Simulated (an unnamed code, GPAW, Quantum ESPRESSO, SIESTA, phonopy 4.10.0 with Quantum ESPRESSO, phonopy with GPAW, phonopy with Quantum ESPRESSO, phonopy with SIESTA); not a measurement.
## MgInH3 (Pm-3m): modes at Γ in several programs

Is this structure of MgInH3 (Pm-3m) stable at the zone centre, and do the programs agree?

Main program and level: Quantum ESPRESSO 7.5; DFT LDA, plane waves, GBRV ultrasoft pseudopotentials (first level).

The structure was built from a prototype and need not be the compound's stable phase.

## Step 1: Starting point

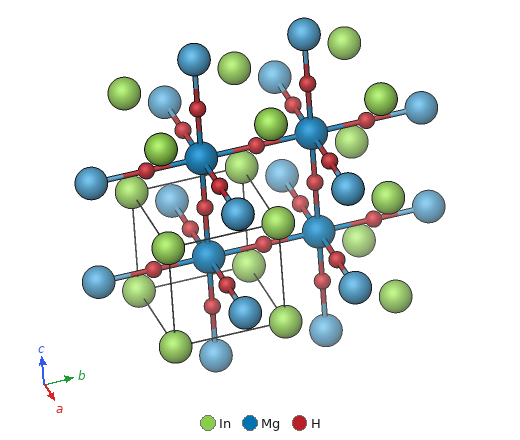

The cell as given, from a free direction (indium green, magnesium blue, hydrogen red). 1×2×2 cells are drawn. Some periodic images of atoms are drawn too.

Structure file:

```cif
data_structure
_symmetry_space_group_name_H-M 'P 1'
_symmetry_Int_Tables_number 1
_cell_length_a 4.0572
_cell_length_b 4.0572
_cell_length_c 4.0572
_cell_angle_alpha 90.000
_cell_angle_beta 90.000
_cell_angle_gamma 90.000
_cell_volume 66.79
loop_
_atom_site_label
_atom_site_type_symbol
_atom_site_fract_x
_atom_site_fract_y
_atom_site_fract_z
_atom_site_occupancy
In1 In 0.00000 0.00000 0.00000 1
Mg2 Mg 0.50000 0.50000 0.50000 1
H3 H 0.50000 0.50000 0.00000 1
H4 H 0.50000 0.00000 0.50000 1
H5 H 0.00000 0.50000 0.50000 1
```

## Step 2: A first look

A cheap run with smearing and empty bands tells whether the crystal has a gap, which sets the smearing width and the k meshes later on.

This step: DFT LDA, scalar-relativistic, plane waves, PAW; PAW set soft_1 (unnamed code).

input.yaml reads:

```yaml
crystal:
  lattice:
    - [4.0572, 0.0, 0.0]
    - [0.0, 4.0572, 0.0]
    - [0.0, 0.0, 4.0572]
  atoms:
    - { symbol: In, position: [0.0, 0.0, 0.0] }
    - { symbol: Mg, position: [0.5, 0.5, 0.5] }
    - { symbol: H, position: [0.5, 0.5, 0.0] }
    - { symbol: H, position: [0.5, 0.0, 0.5] }
    - { symbol: H, position: [0.0, 0.5, 0.5] }
kpoints:
  mp_grid: { grid: [4, 4, 4] }
hamiltonian:
  xc: lda
  pseudopotentials: { kind: paw, paw: { folder: soft_1 }, xc_functional: pbe }
scf:
  occupations: { method: gaussian, width: 0.1 }
output:
  forces: true
  stress: true
  eigenvalues: true
```

Started as:

```
> dft run input.yaml --threads 4 --pin off --max-ram 9216MiB --backend cpu --events-out ev --progress --plain --runs-dir out
```

Numbers of over 12 decimals in the logs are rounded to 6 here.

The program printed:

```text
Engine: dft, x86_64-unknown-linux-gnu
Pseudopotentials: kind: paw
Pseudopotential: In, paw, valence charge 13, recommended cutoff 420 eV (normal), soft_1/In.paw
Pseudopotential: Mg, paw, valence charge 10, recommended cutoff 420 eV (normal), soft_1/Mg.paw
Pseudopotential: H, paw, valence charge 1, recommended cutoff 420 eV (normal), soft_1/H.paw
Functional definition: SPW92
  exchange = slater_x
  correlation = pw_c
Crystal: 5 atoms, lattice volume = 66.785 Å³
Basis set: ecut = 420 eV, 1309 PW (Γ)
Bands: 18, of which v1, the nominal top of the filled ones, is band 13 counted from 1 (12 counted from 0)
Symmetry: 48 space group operations
Space group: Pm-3m (ITA 221), of the structure as read, at distance tolerance 4.1e-5 Å
k-points: 10 of 64
Non-local potential: In, projectors of the file, l = 0: 2, l = 1: 2, l = 2: 2, l = 3: 1
Non-local potential: Mg, projectors of the file, l = 0: 3, l = 1: 2, l = 2: 1
[...]
--- Forces (eV/Å), atoms counted from 1 ---
  atom   1  In     0.00000000     0.00000000     0.00000000
  atom   2  Mg     0.00000000    -0.00000000    -0.00000000
  atom   3  H     -0.00000000    -0.00000000    -0.00000000
  atom   4  H     -0.00000000    -0.00000000    -0.00000000
  atom   5  H      0.00000000    -0.00000000     0.00000000
  max |Σ_I F_I| component: 4.71e-29 eV/Å
--- Stress (GPa, compression-positive) ---
       -4.640823       0.000000       0.000000
        0.000000      -4.640823       0.000000
        0.000000       0.000000      -4.640823
  P = ⅓ Tr σ = -4.6408 GPa (-46.408 kbar)
--- Band table (eV; the first three rows and the last of 10) ---
  k-point 0: bands = [... 9 lower, -3.3076, 3.7094, 3.7094, 4.8830, 6.8859, 6.8859, 6.8859, 14.4874, ... 1 higher]
  k-point 1: bands = [... 9 lower, -2.7437, 1.5813, 3.8155, 4.7313, 7.4564, 7.4564, 9.5686, 12.1782, ... 1 higher]
  k-point 2: bands = [... 9 lower, -1.1628, -0.9683, 3.9302, 5.0479, 8.6219, 8.6219, 10.0343, 10.0343, ... 1 higher]
  k-point 9: bands = [... 9 lower, 2.1154, 2.1154, 2.1154, 2.3327, 5.0926, 5.0926, 5.0926, 5.9490, ... 1 higher]
[key lines of the parts left out:]
SCF converged after 7 iterations
Free energy (F): -7404.984083 eV
Fermi energy:    5.070376 eV
```

Wall time 1.3 s (4 threads of Intel Xeon Platinum 8488C (Sapphire Rapids), shared host); peak memory 0.35 GiB; 1.8 s of CPU time.

Worked out from the results:

* pressure: -4.641 GPa
* volume per atom: 13.36 Å³
* gap on the k-mesh: 0.04467 eV

A gap of 0.045 eV on this mesh is too small to trust, so smearing is kept; the start stands at -4.6 GPa.

## Step 3: Relaxing the cell, Quantum ESPRESSO LDA

A level has its own equilibrium cell, which is sought here; levels that aren't relaxed below take the first one's cell. Plane waves with GBRV ultrasoft potentials: the basis doesn't move with the atoms and converges with the cutoff.

This step: DFT LDA, plane waves, GBRV ultrasoft pseudopotentials (Quantum ESPRESSO 7.5).

relax.py reads:

```python
import os
import numpy as np
from ase.io import read, write
from ase.calculators.espresso import Espresso, EspressoProfile
from ase.constraints import FixSymmetry
from ase.optimize import BFGS
from ase.filters import FrechetCellFilter

def calculator(label):
    return Espresso(profile=EspressoProfile(command='mpirun -n 4 pw.x -nk 4', pseudo_dir=os.path.abspath('pseudo')), directory=label,
                    pseudopotentials={'In': 'In.upf', 'Mg': 'Mg.upf', 'H': 'H.upf'}, kpts=(10, 10, 10),
                    input_data=dict(ecutwfc=61.0, ecutrho=366.0, occupations='smearing', smearing='fd', degauss=0.00735, conv_thr=1e-10,
                                    mixing_beta=0.7, electron_maxstep=200, tprnfor=True, tstress=True))

atoms = read('POSCAR')
atoms.set_constraint(FixSymmetry(atoms, symprec=1e-3))
atoms.calc = calculator('relax')
opt = BFGS(FrechetCellFilter(atoms), trajectory='relax.traj')
if not opt.run(fmax=0.002, steps=80):
    raise RuntimeError('relaxation not converged')
print('cell', atoms.cell.cellpar().round(4), 'volume per atom', round(atoms.get_volume() / len(atoms), 4))
```

POSCAR reads:

```
In Mg H 
 1.0000000000000000
     4.0571999999999999    0.0000000000000000    0.0000000000000000
     0.0000000000000000    4.0571999999999999    0.0000000000000000
     0.0000000000000000    0.0000000000000000    4.0571999999999999
 In  Mg  H  
   1   1   3
Direct
  0.0000000000000000  0.0000000000000000  0.0000000000000000
  0.5000000000000000  0.5000000000000000  0.5000000000000000
  0.5000000000000000  0.5000000000000000  0.0000000000000000
  0.5000000000000000  0.0000000000000000  0.5000000000000000
  0.0000000000000000  0.5000000000000000  0.5000000000000000
```

Started as:

```
> python relax.py
```

The program printed:

```text
[clock times left out]
Step          Energy          fmax
BFGS:    0    -3558.917129        0.421054
BFGS:    1    -3558.923936        0.411644
BFGS:    2    -3559.053109        0.076504
BFGS:    3    -3559.053286        0.007719
BFGS:    4    -3559.053798        0.000233
cell [ 3.8613  3.8613  3.8613 90.     90.     90.    ] volume per atom 11.5138
```

Step by step:

```
step  energy less that of the first step (eV)  volume (Å³)
   1                                   0.0000        66.79
   2                                  -0.0068        66.54
   3                                  -0.1360        59.02
   4                                  -0.1362        57.42
   5                                  -0.1367        57.57
```

```
conventional cell, symmetrised  before  after   change
                         a (Å)   4.057  3.861   -4.8 %
                         b (Å)   4.057  3.861   -4.8 %
                         c (Å)   4.057  3.861   -4.8 %
              volume (Å³/atom)   13.36  11.51  -13.8 %
```

Final coordinates:

```
In Mg H
1.0
     3.86127    0.00000    0.00000
     0.00000    3.86127    0.00000
     0.00000    0.00000    3.86127
In Mg H
1 1 3
Direct
  0.00000 0.00000 0.00000
  0.50000 0.50000 0.50000
  0.50000 0.50000 0.00000
  0.50000 0.00000 0.50000
  0.00000 0.50000 0.50000
```

Worked out from the results:

| Quantity | Value |
| --- | --- |
| volume per atom | 11.51 Å³ |

The cutoff is raised for this step, since the stress converges more slowly than the forces and a low one would shrink the cell.

## Step 4: Forces on displaced atoms, Quantum ESPRESSO LDA (own cell)

At the zone centre all cells move alike, so single atoms of the unit cell are moved, by 0.01 Å along the few directions that symmetry leaves unlike.

forces.py reads:

```python
import os
import numpy as np
from ase.io import read, write
from ase.calculators.espresso import Espresso, EspressoProfile
from glob import glob

def calculator(label):
    return Espresso(profile=EspressoProfile(command='mpirun -n 4 pw.x -nk 4', pseudo_dir=os.path.abspath('pseudo')), directory=label,
                    pseudopotentials={'In': 'In.upf', 'Mg': 'Mg.upf', 'H': 'H.upf'}, kpts=(10, 10, 10),
                    input_data=dict(ecutwfc=45.0, ecutrho=270.0, occupations='smearing', smearing='fd', degauss=0.00735, conv_thr=1e-10,
                                    mixing_beta=0.7, electron_maxstep=200, tprnfor=True, tstress=False))

forces = []
for name in sorted(glob('POSCAR-*')):
    atoms = read(name, format='vasp')
    atoms.calc = calculator(name.replace('POSCAR', 'disp'))
    forces.append(atoms.get_forces())
    print(name, 'energy', round(atoms.get_potential_energy(), 6), 'eV  largest force', round(float(abs(forces[-1]).max()), 5), 'eV/A', flush=True)
np.save('forces.npy', np.array(forces))
```

POSCAR reads:

```
In Mg H 
 1.0000000000000000
     3.8612687999999986    0.0000000000000000    0.0000000000000000
     0.0000000000000000    3.8612687999999986    0.0000000000000000
     0.0000000000000000    0.0000000000000000    3.8612687999999986
 In  Mg  H  
   1   1   3
Direct
  0.0000000000000000  0.0000000000000000  0.0000000000000000
  0.4999999999999999  0.4999999999999999  0.4999999999999999
  0.4999999999999999  0.4999999999999999  0.0000000000000000
  0.4999999999999999  0.0000000000000000  0.4999999999999999
  0.0000000000000000  0.4999999999999999  0.4999999999999999
```

displace.py reads:

```python
import phonopy
from phonopy.interface.calculator import read_crystal_structure, write_supercells_with_displacements

cell, info = read_crystal_structure('POSCAR', interface_mode='vasp')
ph = phonopy.Phonopy(cell, supercell_matrix=[1, 1, 1], primitive_matrix='P')
ph.generate_displacements(distance=0.01)
write_supercells_with_displacements('vasp', ph.supercell, ph.supercells_with_displacements)
ph.save('phonopy_disp.yaml')
print(len(ph.supercells_with_displacements), 'displaced supercells of', len(ph.supercell), 'atoms')
```

Started as:

```
> python displace.py
> python forces.py
```

The program printed:

```text
POSCAR-001 energy -3559.022282 eV  largest force 0.01233 eV/A
POSCAR-002 energy -3559.022061 eV  largest force 0.05503 eV/A
POSCAR-003 energy -3559.022196 eV  largest force 0.04405 eV/A
```

The largest force components lie between 0.012 and 0.055 eV/Å. The forces are taken at 45 Ry, well under the cutoff of the relaxation, so they carry a larger basis error.

## Step 5: From forces to phonons, Quantum ESPRESSO LDA (own cell)

Forces over shifts give the constants, symmetry fills in the rest, and the drift of the forces is removed so that the acoustic modes vanish at Γ.

phonons.py reads:

```python
import numpy as np
import phonopy

ph = phonopy.load('phonopy_disp.yaml', produce_fc=False, is_nac=False)
f = np.load('forces.npy')
ph.forces = f - f.mean(axis=1, keepdims=True)
ph.produce_force_constants()
ph.symmetrize_force_constants()
ph.run_qpoints([[0, 0, 0]])
print('THz', np.round(ph.qpoints.frequencies[0], 3))
ph.set_irreps([0, 0, 0], degeneracy_tolerance=0.05)
ph.show_irreps()
```

Started as:

```
> python phonons.py
```

The program printed:

```text
THz [-6.179 -6.179 -6.179 -0.     0.     0.     6.845  6.845  6.845 14.129
 14.129 14.129 39.821 39.821 39.821]

-------------------------------
  Irreducible representations
-------------------------------
q-point: [0. 0. 0.]
Point group: m-3m
Point group at q-point: m-3m

Original rotation matrices:

     1         2         3         4         5         6
 --------  --------  --------  --------  --------  --------
  1  0  0  -1  0  0   0 -1  0   0  1  0  -1  0  0   1  0  0
  0  1  0   0 -1  0   1  0  0  -1  0  0   0 -1  0   0  1  0
  0  0  1   0  0 -1   0  0  1   0  0 -1   0  0  1   0  0 -1

     7         8         9        10        11        12
 --------  --------  --------  --------  --------  --------
  0  1  0   0 -1  0   1  0  0  -1  0  0   0 -1  0   0  1  0
 -1  0  0   1  0  0   0 -1  0   0  1  0  -1  0  0   1  0  0
  0  0  1   0  0 -1   0  0 -1   0  0  1   0  0 -1   0  0  1

    13        14        15        16        17        18
 --------  --------  --------  --------  --------  --------
 -1  0  0   1  0  0   0  1  0   0 -1  0   0  0  1   0  0 -1
  0  1  0   0 -1  0   1  0  0  -1  0  0   1  0  0  -1  0  0
  0  0 -1   0  0  1   0  0 -1   0  0  1   0  1  0   0 -1  0

    19        20        21        22        23        24
 --------  --------  --------  --------  --------  --------
  0  0  1   0  0 -1   0  0  1   0  0 -1   0  0  1   0  0 -1
  0 -1  0   0  1  0  -1  0  0   1  0  0   0  1  0   0 -1  0
  1  0  0  -1  0  0   0 -1  0   0  1  0  -1  0  0   1  0  0

    25        26        27        28        29        30
 --------  --------  --------  --------  --------  --------
  0  0 -1   0  0  1   0  0 -1   0  0  1   0  0 -1   0  0  1
  1  0  0  -1  0  0   0 -1  0   0  1  0  -1  0  0   1  0  0
  0 -1  0   0  1  0  -1  0  0   1  0  0   0  1  0   0 -1  0

    31        32        33        34        35        36
 --------  --------  --------  --------  --------  --------
  0  0 -1   0  0  1   0  1  0   0 -1  0   1  0  0  -1  0  0
[...]
37        38        39        40        41        42
 --------  --------  --------  --------  --------  --------
[...]
43        44        45        46        47        48
 --------  --------  --------  --------  --------  --------
[...]
Transformation matrix:

 1.000  0.000  0.000
 0.000  1.000  0.000
 0.000  0.000  1.000

Rotation matrices after transformation matrix:

     E         i        C4        S4       C4^2       sgh
 --------  --------  --------  --------  --------  --------
[...]
C4        S4       C4^2       sgh       C2        sgd
 --------  --------  --------  --------  --------  --------
[...]
C4^2       sgh       C2        sgd       C3        S6
 --------  --------  --------  --------  --------  --------
[...]
C2        sgd       C3        S6        C4        S4
 --------  --------  --------  --------  --------  --------
[...]
C3        S6        C2        sgd       C3        S6
 --------  --------  --------  --------  --------  --------
[...]
C4        S4        C3        S6        C4        S4
 --------  --------  --------  --------  --------  --------
[...]
0  1  0   0 -1  0   0  0  1   0  0 -1   0  0  1   0  0 -1
  1  0  0  -1  0  0   1  0  0  -1  0  0   0 -1  0   0  1  0

    C3        S6        C2        sgd       C3        S6
 --------  --------  --------  --------  --------  --------
  0 -1  0   0  1  0  -1  0  0   1  0  0   0 -1  0   0  1  0
  0  0  1   0  0 -1   0  0  1   0  0 -1   0  0 -1   0  0  1
 -1  0  0   1  0  0   0  1  0   0 -1  0   1  0  0  -1  0  0

    C2        sgd       C3        S6        C4        S4
 --------  --------  --------  --------  --------  --------
 -1  0  0   1  0  0   0  1  0   0 -1  0   1  0  0  -1  0  0
  0  0 -1   0  0  1   0  0 -1   0  0  1   0  0 -1   0  0  1
  0 -1  0   0  1  0  -1  0  0   1  0  0   0  1  0   0 -1  0

Character table:

  1 (  -6.179): T1u
    ( 3,   0.0) ( 3, 180.0) ( 1,   0.0) ( 1, 180.0) ( 1, 180.0) ( 1,   0.0)
    ( 1,   0.0) ( 1, 180.0) ( 1, 180.0) ( 1,   0.0) ( 1, 180.0) ( 1,   0.0)
    ( 1, 180.0) ( 1,   0.0) ( 1, 180.0) ( 1,   0.0) ( 0,   0.0) ( 0,   0.0)
    ( 1, 180.0) ( 1,   0.0) ( 0,   0.0) ( 0,   0.0) ( 1,   0.0) ( 1, 180.0)
    ( 0,   0.0) ( 0,   0.0) ( 1, 180.0) ( 1,   0.0) ( 0,   0.0) ( 0,   0.0)
    ( 1,   0.0) ( 1, 180.0) ( 0,   0.0) ( 0,   0.0) ( 1,   0.0) ( 1, 180.0)
    ( 0,   0.0) ( 0,   0.0) ( 1, 180.0) ( 1,   0.0) ( 0,   0.0) ( 0,   0.0)
    ( 1, 180.0) ( 1,   0.0) ( 0,   0.0) ( 0,   0.0) ( 1,   0.0) ( 1, 180.0)

  4 (  -0.000): T1u
    ( 3,   0.0) ( 3, 180.0) ( 1,   0.0) ( 1, 180.0) ( 1, 180.0) ( 1,   0.0)
    ( 1,   0.0) ( 1, 180.0) ( 1, 180.0) ( 1,   0.0) ( 1, 180.0) ( 1,   0.0)
    ( 1, 180.0) ( 1,   0.0) ( 1, 180.0) ( 1,   0.0) ( 0,   0.0) ( 0,   0.0)
    ( 1, 180.0) ( 1,   0.0) ( 0,   0.0) ( 0,   0.0) ( 1,   0.0) ( 1, 180.0)
    ( 0,   0.0) ( 0,   0.0) ( 1, 180.0) ( 1,   0.0) ( 0,   0.0) ( 0,   0.0)
    ( 1,   0.0) ( 1, 180.0) ( 0,   0.0) ( 0,   0.0) ( 1,   0.0) ( 1, 180.0)
    ( 0,   0.0) ( 0,   0.0) ( 1, 180.0) ( 1,   0.0) ( 0,   0.0) ( 0,   0.0)
    ( 1, 180.0) ( 1,   0.0) ( 0,   0.0) ( 0,   0.0) ( 1,   0.0) ( 1, 180.0)

  7 (   6.845): T1u
[...]
10 (  14.129): T2u
[...]
13 (  39.821): T1u
    ( 3,   0.0) ( 3, 180.0) ( 1,   0.0) ( 1, 180.0) ( 1, 180.0) ( 1,   0.0)
    ( 1,   0.0) ( 1, 180.0) ( 1, 180.0) ( 1,   0.0) ( 1, 180.0) ( 1,   0.0)
    ( 1, 180.0) ( 1,   0.0) ( 1, 180.0) ( 1,   0.0) ( 0,   0.0) ( 0,   0.0)
    ( 1, 180.0) ( 1,   0.0) ( 0,   0.0) ( 0,   0.0) ( 1,   0.0) ( 1, 180.0)
    ( 0,   0.0) ( 0,   0.0) ( 1, 180.0) ( 1,   0.0) ( 0,   0.0) ( 0,   0.0)
    ( 1,   0.0) ( 1, 180.0) ( 0,   0.0) ( 0,   0.0) ( 1,   0.0) ( 1, 180.0)
    ( 0,   0.0) ( 0,   0.0) ( 1, 180.0) ( 1,   0.0) ( 0,   0.0) ( 0,   0.0)
    ( 1, 180.0) ( 1,   0.0) ( 0,   0.0) ( 0,   0.0) ( 1,   0.0) ( 1, 180.0)
```

Worked out from the results:

* highest optical zone-centre mode (no LO-TO term): 1328 cm⁻¹
* lowest optical zone-centre mode: -206.1 cm⁻¹

No LO-TO term; unit eigenvectors of the mass-weighted matrix. The modes at Γ (shares of kinetic energy by element, %) (negative means imaginary):

```
mode  frequency (cm⁻¹)  symmetry  In %  Mg %  H %
   1            -206.1       T1u    10    16   75
   2            -206.1       T1u    10    16   75
   3            -206.1       T1u    10    16   75
   4               0.0       T1u    81    17    2
   5               0.0       T1u    81    17    2
   6               0.0       T1u    81    17    2
   7             228.3       T1u    10    65   25
   8             228.3       T1u    10    65   25
   9             228.3       T1u    10    65   25
  10             471.3       T2u     0     0  100
  11             471.3       T2u     0     0  100
  12             471.3       T2u     0     0  100
  13            1328.3       T1u     0     2   98
  14            1328.3       T1u     0     2   98
  15            1328.3       T1u     0     2   98
```

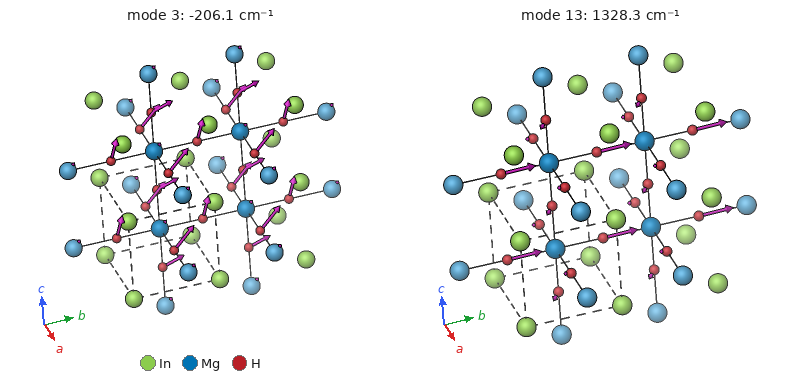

Displacement patterns of modes 3 and 13 at Γ; arrows are exaggerated. 1×2×2 cells are drawn. Some periodic images of atoms are drawn too.

The lowest optical mode at Γ is imaginary, 206i cm⁻¹.

## Step 6: The level's own cell, GPAW LDA

A level has its own equilibrium cell, which is sought here; levels that aren't relaxed below take the first one's cell. Plane waves don't move with the atoms and converge with the cutoff; the PAW setups add fixed atomic parts.

This step: DFT LDA, scalar-relativistic, plane waves, GPAW PAW setups (GPAW 26.7.0).

relax.py reads:

```python
import os
import numpy as np
from ase.io import read, write
from gpaw import GPAW, PW, FermiDirac
from ase.constraints import FixSymmetry
from ase.optimize import BFGS
from ase.filters import FrechetCellFilter

def calculator(label):
    return GPAW(mode=PW(850), xc='LDA', kpts={'size': (10, 10, 10), 'gamma': True}, occupations=FermiDirac(0.1),
                convergence={'forces': 1e-4, 'density': 1e-7}, maxiter=200, txt=label + '.txt')

atoms = read('POSCAR')
atoms.set_constraint(FixSymmetry(atoms, symprec=1e-3))
atoms.calc = calculator('relax')
opt = BFGS(FrechetCellFilter(atoms), trajectory='relax.traj')
if not opt.run(fmax=0.002, steps=80):
    raise RuntimeError('relaxation not converged')
print('cell', atoms.cell.cellpar().round(4), 'volume per atom', round(atoms.get_volume() / len(atoms), 4))
```

POSCAR is that of step 4.

Started as:

```
> mpirun -n 4 gpaw python relax.py
```

The program printed:

```text
[clock times left out]
Step          Energy          fmax
BFGS:    0      -15.302046        0.026927
BFGS:    1      -15.302078        0.026211
BFGS:    2      -15.302666        0.000084
cell [ 3.8725  3.8725  3.8725 90.     90.     90.    ] volume per atom 11.6142
cell [ 3.8725  3.8725  3.8725 90.     90.     90.    ] volume per atom 11.6142
cell [ 3.8725  3.8725  3.8725 90.     90.     90.    ] volume per atom 11.6142
cell [ 3.8725  3.8725  3.8725 90.     90.     90.    ] volume per atom 11.6142
```

Relaxation path:

```
step  energy less that of the first step (eV)  volume (Å³)
   1                                   0.0000        57.57
   2                                   0.0000        57.58
   3                                  -0.0006        58.07
```

```
conventional cell, symmetrised  before  after  change
                         a (Å)   3.861  3.872  +0.3 %
                         b (Å)   3.861  3.872  +0.3 %
                         c (Å)   3.861  3.872  +0.3 %
              volume (Å³/atom)   11.51  11.61  +0.9 %
```

Final coordinates:

```
In Mg H
1.0
     3.87246    0.00000    0.00000
     0.00000    3.87246    0.00000
     0.00000    0.00000    3.87246
In Mg H
1 1 3
Cartesian
  0.0000 0.0000 0.0000
  1.9362 1.9362 1.9362
  1.9362 1.9362 0.0000
  1.9362 0.0000 1.9362
  0.0000 1.9362 1.9362
```

Worked out from the results:

```
volume per atom : 11.61 Å³
```

Its volume is 0.9 % above that of the first level. The cutoff is raised for this step, since the stress converges more slowly than the forces and a low one would shrink the cell.

(Continued in part 2 of 3.)

[Host names and launcher messages were left out of these logs when they were recorded.]

[Logs are printed without paths, hosts, clocks, repeated set-up lines and the standing remarks that a program may print on its own settings, such as how far it seeks lower states.]

[Hosts, paths, dates, database ids (printed as entryN), source tags and the programs' standing remarks are cut or masked in the printed files.]
